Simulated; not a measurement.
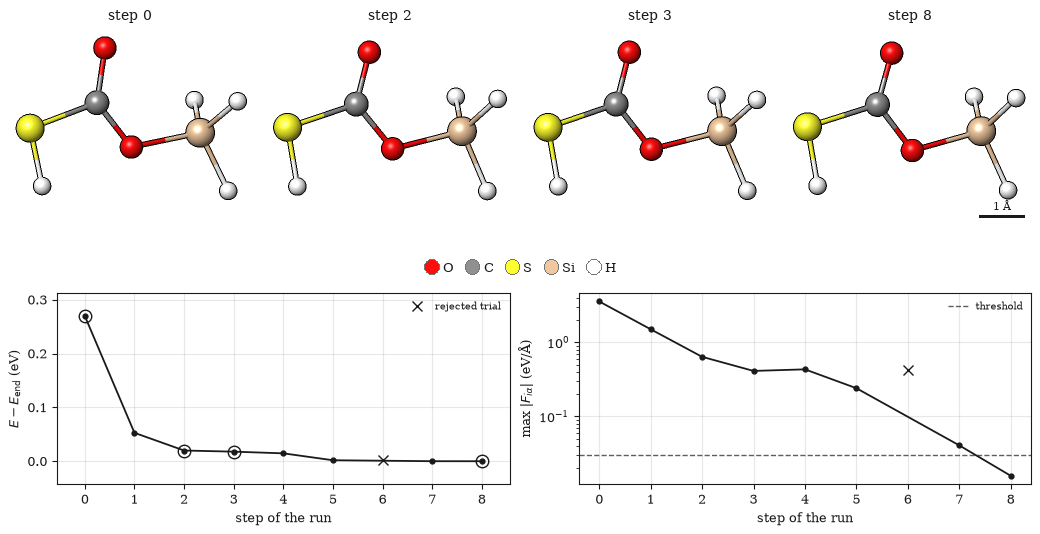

Frames of a relaxation of CH$_{4}$O$_{2}$SSi (coarse preliminary run), marked on the history of the run. Style: ball-and-stick. Shown at a tilt.

The start comes from a force field.

All numbers below come from RKS PBE-D4/def2-SVP.

Input
```yaml
crystal:
  periodic: [false, false, false]
  atoms:
    - {symbol: O, position_ang: [0.873100, -1.789000, 0.104300]}
    - {symbol: C, position_ang: [1.075500, -0.555800, -0.014100]}
    - {symbol: S, position_ang: [2.713500, -0.007400, -0.150600]}
    - {symbol: O, position_ang: [0.242200, 0.458400, -0.051100]}
    - {symbol: Si, position_ang: [-1.456500, 0.160800, 0.035600]}
    - {symbol: H, position_ang: [2.439400, 1.306200, -0.225200]}
    - {symbol: H, position_ang: [-1.884000, -0.656800, -1.087500]}
    - {symbol: H, position_ang: [-2.126200, 1.488300, -0.021200]}
    - {symbol: H, position_ang: [-1.788500, -0.450800, 1.392700]}
basis:
  gaussian: {orbitals: def2-SVP}
hamiltonian: {xc: pbe, dispersion: d4}
relax: {f_tol: 0.03, max_steps: 200}
```

Run as
```bash
dft run in.yaml --threads 4 --pin off --events-out ev --progress --plain --max-ram 10444MiB
```

What happens along the run?

Over 7 accepted moves (8 points after the start) the energy falls by 0.270 eV. Largest force component: 3.6 eV/Å at the start, 0.016 eV/Å at the end. The line search rejected the trial step at point 6 of the run, counted from 0. The largest move after the best rigid fit is that of O1, 0.20 Å. By element the largest moves are O 0.20 Å, H 0.11 Å, S 0.08 Å, Si 0.05 Å, C 0.04 Å. Some distances before and after: C2–S3 1.733 → 1.788 Å, Si5–H7 1.453 → 1.497 Å, O1–C2 1.255 → 1.214 Å, C2–O4 1.313 → 1.351 Å. Bond angles that change, for instance: O1–C2–O4 131.2° → 124.2°, O4–Si5–H8 106.7° → 101.8°, O1–C2–S3 118.1° → 122.6°. From step 0 to 2: O1 moves most (0.14 Å), energy −0.250 eV. From step 2 to 3: O4 moves most (0.07 Å), energy −0.002 eV. From step 3 to 8: O4 moves most (0.09 Å), energy −0.018 eV.

```json
{"step": "0", "E − E(0), eV": "0.0000", "largest force component, eV/Å": "3.5678", "note": ""}
{"step": "1", "E − E(0), eV": "-0.2170", "largest force component, eV/Å": "1.5040", "note": ""}
{"step": "2", "E − E(0), eV": "-0.2499", "largest force component, eV/Å": "0.6385", "note": ""}
{"step": "3", "E − E(0), eV": "-0.2520", "largest force component, eV/Å": "0.4117", "note": ""}
{"step": "4", "E − E(0), eV": "-0.2551", "largest force component, eV/Å": "0.4323", "note": ""}
{"step": "5", "E − E(0), eV": "-0.2679", "largest force component, eV/Å": "0.2406", "note": ""}
{"step": "6", "E − E(0), eV": "-0.2666", "largest force component, eV/Å": "0.4234", "note": "rejected"}
{"step": "7", "E − E(0), eV": "-0.2697", "largest force component, eV/Å": "0.0407", "note": ""}
{"step": "8", "E − E(0), eV": "-0.2698", "largest force component, eV/Å": "0.0158", "note": ""}
```

Cost: a run of the calculation behind this (9 atoms in its input) took 8.5 s of wall time on 4 threads of Arm Neoverse V2. The host was shared, and the program was a development build.
